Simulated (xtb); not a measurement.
# One shape, several levels: doublet [C3H6Br2]+

We compute a comparison of 3 runs (GFN2-xTB, GFN0-xTB, GFN1-xTB) of doublet [C3H6Br2]+. 

The results are computed with xtb 6.7.1.

### 1 The system as given

[C3H6Br2]+ has 11 atoms, charge +1, and is taken as a doublet. As SMILES of the parent species, `CCC(Br)Br`. The coordinates come from a GFN2-xTB relaxation. This is one conformer, not always the lowest. That shape belongs to the parent species and isn't relaxed for this state.

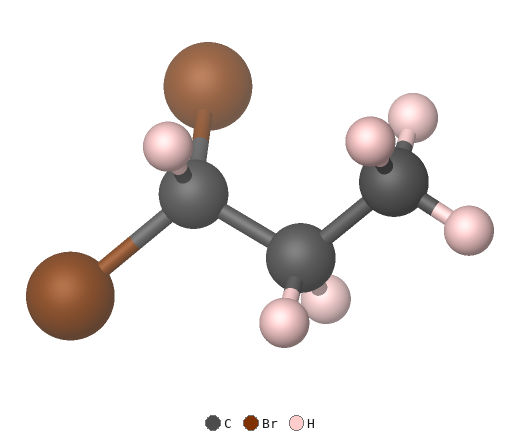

Viewed from a chosen angle; carbon dark grey, bromine brown, hydrogen pink.

### 2 Energy and forces at GFN2-xTB (run 1)

Contents of struc.tmol:

```
$coord
     -1.768405707425      0.456255475530      1.801286941993  c
     -0.422278199809      0.841816296737     -0.714543242243  c
      1.922909715374     -0.783669423882     -0.915383334769  c
      1.089597186198     -4.383824458429     -0.990764509880  br
      3.854682246273      0.062398756635     -3.961187210657  br
     -2.398648267249     -1.489765590349      2.006511199128  h
     -0.521696691225      0.911320423601      3.372291858440  h
     -3.413506785218      1.681005874161      1.902198317048  h
      0.154617391517      2.818488720357     -0.901229286095  h
     -1.701433813568      0.405497431822     -2.276401884247  h
      3.204181822393     -0.519523506182      0.677240048543  h
$end
```

Launch:

```bash
$ xtb --grad --chrg 1 --uhf 1 --gfn2 -- struc.tmol > xtb.out 2> xtb.err
```

Output:

```text
* xtb version 6.7.1
[...]
          :  # basis functions                  38          :
[...]
          :  # electrons                        31          :
[...]
          :  Hamiltonian                  GFN2-xTB          :
[...]
          :  net charge                          1          :
          :  unpaired electrons                  1          :
[...]
   *** convergence criteria satisfied after 24 iterations ***
[...]
         ::                     SUMMARY                     ::
         :::::::::::::::::::::::::::::::::::::::::::::::::::::
         :: total energy             -17.112130881789 Eh    ::
         :: gradient norm              0.019872972680 Eh/a0 ::
         :: HOMO-LUMO gap              4.677143149980 eV    ::
         ::.................................................::
         :: SCC energy               -17.250972607076 Eh    ::
         :: -> isotropic ES            0.100653447121 Eh    ::
         :: -> anisotropic ES         -0.004130614094 Eh    ::
         :: -> anisotropic XC          0.008137033583 Eh    ::
         :: -> dispersion             -0.007033932512 Eh    ::
         :: repulsion energy           0.138841725288 Eh    ::
         :: add. restraining           0.000000000000 Eh    ::
         :: total charge               1.000000000028 e     ::
         :::::::::::::::::::::::::::::::::::::::::::::::::::::
[...]
        16        1.4258           -0.6377796             -17.3549 (HOMO)
        17                         -0.4658978             -12.6777 (LUMO)
[...]
     #   Z          covCN         q      C6AA      α(0)
     1   6 c        3.753    -0.131    23.068     6.849
     2   6 c        3.922    -0.072    21.809     6.637
     3   6 c        3.731     0.100    19.020     6.225
     4  35 br       1.274     0.147   181.034    21.694
     5  35 br       1.279     0.148   181.003    21.692
     6   1 h        0.925     0.121     1.602     1.979
     7   1 h        0.925     0.119     1.625     1.994
     8   1 h        0.925     0.139     1.470     1.896
     9   1 h        0.924     0.131     1.527     1.933
    10   1 h        0.924     0.131     1.528     1.933
    11   1 h        0.927     0.167     1.282     1.771
[...]
          | TOTAL ENERGY              -17.112130881789 Eh   |
          | GRADIENT NORM               0.019872972680 Eh/α |
          | HOMO-LUMO GAP               4.677143149980 eV   |
           -------------------------------------------------
[...]
```

Standard error:

```text
normal termination of xtb
```

Run time: 0.047 s. Hardware: 1 thread of Intel Xeon Platinum 8559C (Emerald Rapids), shared host.

### 3 Energy and forces at GFN0-xTB (run 2)

Contents of coord:

```
$coord angs
    -0.9358000     0.2414400     0.9532000  C
    -0.2234600     0.4454700    -0.3781200  C
     1.0175600    -0.4147000    -0.4844000  C
     0.5765900    -2.3198200    -0.5242900  Br
     2.0398100     0.0330200    -2.0961700  Br
    -1.2693100    -0.7883500     1.0618000  H
    -0.2760700     0.4822500     1.7845400  H
    -1.8063500     0.8895500     1.0066000  H
     0.0818200     1.4914800    -0.4769100  H
    -0.9003600     0.2145800    -1.2046200  H
     1.6955800    -0.2749200     0.3583800  H
$end
```

Launch:

```bash
$ xtb coord --gfn 0 --grad --chrg 1 --uhf 1 > xtb.out
```

Output:

```text
* xtb version 6.7.1
[...]
          :  # basis functions                  44          :
[...]
          :  # electrons                        31          :
[...]
 Zeroth order Hamiltonian       ...        0 min,  0.000 sec ( 10.016%)
[...]
         ::                     SUMMARY                     ::
         :::::::::::::::::::::::::::::::::::::::::::::::::::::
         :: total energy             -15.197550439858 Eh    ::
         :: gradient norm              0.026889911079 Eh/a0 ::
         :: HOMO-LUMO gap              4.128907506327 eV    ::
         ::.................................................::
         :: H0 energy                -16.707674283174 Eh    ::
         :: repulsion energy           0.149020007071 Eh    ::
         :: electrostat energy         1.364088621876 Eh    ::
         :: -> Gsolv                   0.000000000000 Eh    ::
         ::    -> Gsasa                0.000000000000 Eh    ::
         ::    -> Gshift               0.000000000000 Eh    ::
         :: dispersion energy         -0.002984785630 Eh    ::
         :: short-range corr.          0.000000000000 Eh    ::
         :: add. restraining           0.000000000000 Eh    ::
         :: total charge               1.000000000000 e     ::
         :::::::::::::::::::::::::::::::::::::::::::::::::::::
[...]
        16        1.0685           -0.4144523             -11.2778 (HOMO)
        17                         -0.2627177              -7.1489 (LUMO)
[...]
     #   Z          covCN         q      C6AA      α(0)
     1   6 C        3.753    -0.427    33.534     8.357
     2   6 C        3.922    -0.196    27.187     7.503
     3   6 C        3.731     0.281    18.392     6.194
     4  35 Br       1.274    -0.077   182.774    21.813
     5  35 Br       1.279    -0.061   182.334    21.786
     6   1 H        0.925     0.289     0.742     1.347
     7   1 H        0.925     0.271     0.802     1.401
     8   1 H        0.925     0.289     0.742     1.347
     9   1 H        0.924     0.230     0.958     1.530
    10   1 H        0.924     0.248     0.886     1.472
    11   1 H        0.927     0.154     1.367     1.828
[...]
          | TOTAL ENERGY              -15.197550439858 Eh   |
          | GRADIENT NORM               0.026889911079 Eh/α |
          | HOMO-LUMO GAP               4.128907506327 eV   |
           -------------------------------------------------
[...]
```

Standard error:

```text
normal termination of xtb
```

It took 0.038 s on 1 thread of Intel Xeon Platinum 8559C (Emerald Rapids), shared host.

### 4 Energy and forces at GFN1-xTB (run 3)

Contents of coord:

```
$coord
     -1.768405707425      0.456255475530      1.801286941993  c
     -0.422278199809      0.841816296737     -0.714543242243  c
      1.922909715374     -0.783669423882     -0.915383334769  c
      1.089597186198     -4.383824458429     -0.990764509880  br
      3.854682246273      0.062398756635     -3.961187210657  br
     -2.398648267249     -1.489765590349      2.006511199128  h
     -0.521696691225      0.911320423601      3.372291858440  h
     -3.413506785218      1.681005874161      1.902198317048  h
      0.154617391517      2.818488720357     -0.901229286095  h
     -1.701433813568      0.405497431822     -2.276401884247  h
      3.204181822393     -0.519523506182      0.677240048543  h
$end
```

Launch:

```bash
$ xtb coord --chrg 1 -u 1 --gfn 1 --json --grad > out.txt 2> xtb.err
```

Output:

```text
* xtb version 6.7.1
[...]
          :  # basis functions                  44          :
[...]
          :  # electrons                        31          :
[...]
          :  Hamiltonian                  GFN1-xTB          :
[...]
          :  net charge                          1          :
          :  unpaired electrons                  1          :
[...]
   *** convergence criteria satisfied after 23 iterations ***
[...]
         ::                     SUMMARY                     ::
         :::::::::::::::::::::::::::::::::::::::::::::::::::::
         :: total energy             -16.773900110113 Eh    ::
         :: gradient norm              0.025811351953 Eh/a0 ::
         :: HOMO-LUMO gap              4.548114505392 eV    ::
         ::.................................................::
         :: SCC energy               -16.910115227060 Eh    ::
         :: -> electrostatic           0.120124960936 Eh    ::
         :: repulsion energy           0.140869061530 Eh    ::
         :: dispersion energy         -0.004653944583 Eh    ::
         :: halogen bond corr.         0.000000000000 Eh    ::
         :: add. restraining           0.000000000000 Eh    ::
         :: total charge               1.000000000000 e     ::
         :::::::::::::::::::::::::::::::::::::::::::::::::::::
[...]
        16        1.2264           -0.6880254             -18.7221 (HOMO)
        17                         -0.5208853             -14.1740 (LUMO)
[...]
     #   Z sym  total        # sym  WBO       # sym  WBO       # sym  WBO
 ---------------------------------------------------------------------------
     1   6 c    3.925 --     2 c    1.026     6 h    0.950     7 h    0.938
                             8 h    0.912
     2   6 c    3.919 --     1 c    1.026     3 c    0.946     9 h    0.943
                            10 h    0.933
     3   6 c    3.860 --     5 br   0.987     4 br   0.978     2 c    0.946
                            11 h    0.920
     4  35 br   1.280 --     3 c    0.978     5 br   0.163
     5  35 br   1.298 --     3 c    0.987     4 br   0.163
     6   1 h    0.974 --     1 c    0.950
     7   1 h    0.972 --     1 c    0.938
     8   1 h    0.968 --     1 c    0.912
     9   1 h    0.983 --     2 c    0.943
    10   1 h    0.976 --     2 c    0.933
[...]
          | TOTAL ENERGY              -16.773900110113 Eh   |
          | GRADIENT NORM               0.025811351953 Eh/α |
          | HOMO-LUMO GAP               4.548114505392 eV   |
           -------------------------------------------------
[...]
```

Standard error:

```text
normal termination of xtb
```

Run time: 0.047 s. Hardware: 1 thread of Intel Xeon Platinum 8559C (Emerald Rapids), shared host.

### 5 The series

```tsv
run	level	energy (Eh)	HOMO energy (eV)	LUMO energy (eV)	dispersion energy (kJ/mol)	wall time
1	GFN2-xTB	-17.112131	-17.35	-12.68	-18.47	0.047 s
2	GFN0-xTB	-15.197550	-11.28	-7.15	-7.84	0.038 s
3	GFN1-xTB	-16.773900	-18.72	-14.17	-12.22	0.047 s
```

### 6 Summary of results

| quantity | value |
| --- | --- |
| run 3: total energy | -16.77390 Eh |
| run 3: HOMO energy (partly filled) | -18.72 eV |
| run 3: LUMO energy | -14.17 eV |
| run 3: dispersion energy | -12.22 kJ/mol |
| run 3: largest force on an atom | 0.802 eV/Å |

Force-field and semi-empirical energies have zeros of their own, so their totals don't compare. All runs together took 0.13 s, the longest 0.047 s.
